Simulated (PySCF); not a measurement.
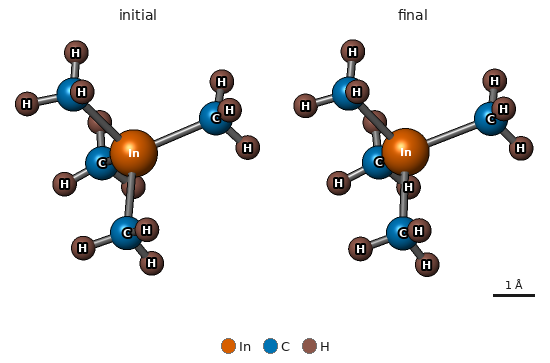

The structure of C$_{4}$H$_{12}$In (charge −1) before (left) and after (right) a relaxation, at one scale.

The picture is a ball-and-stick view, seen from a free direction.

The start comes from GFN2-xTB. Its atoms were then displaced at random by about 0.03 Å.

All numbers below come from PySCF 2.14.0, density-fitted response routines, PBE0-D3(BJ)/def2-SVP geometry optimisation, gas phase. 

Summarise the run.

Answer. The energy falls by 0.325 eV in 5 geometry steps. The largest moves after the best rigid fit, 0.095 Å, are those of In and H atoms. Largest moves by element: H 0.095 Å, In 0.094 Å, C 0.049 Å. Among the contacts that change: C–In 2.330 → 2.242 Å, C–H 1.172 → 1.105 Å, C–In 2.185 → 2.241 Å, C–H 1.057 → 1.104 Å. Among the angles between lasting bonds that change: In–C–H 105.8° → 111.8°, In–C–H 116.8° → 111.3°, H–C–H 102.0° → 107.2°.

Limits of the set-up: the basis has no diffuse functions, which an anion needs.

Cost: the PBE0-D3(BJ)/def2-SVP geometry optimisation behind this (17 atoms in its input) took 3.5 min (wall time) on one thread of Intel Xeon at 2.5 GHz, with a peak memory of 0.56 GiB. The host was shared with other jobs.
